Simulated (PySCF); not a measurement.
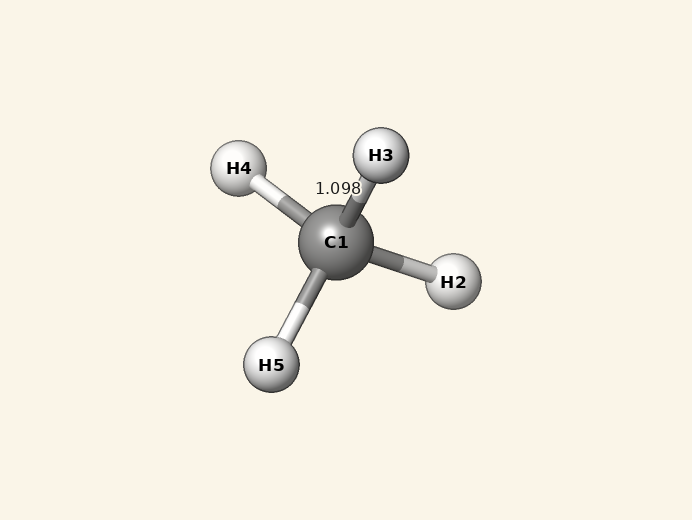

Bond lengths are marked in Å; every bond is drawn as one stick. Computed geometry: PBE0-D3(BJ)/def2-SVP optimisation. No frequency run is at hand to confirm it as a minimum.

Question: Which of the marked bonds are single, double, triple or aromatic?

Answer: C1–H3 single.

Question: Give the structure as SMILES.

Answer: C

Timing: the PBE0-D3(BJ)/def2-SVP geometry optimisation behind this (5 atoms in its input) took 1.8 s of wall time on one thread of Arm Neoverse V1, with a peak memory of 0.23 GiB. The host was shared with other jobs.
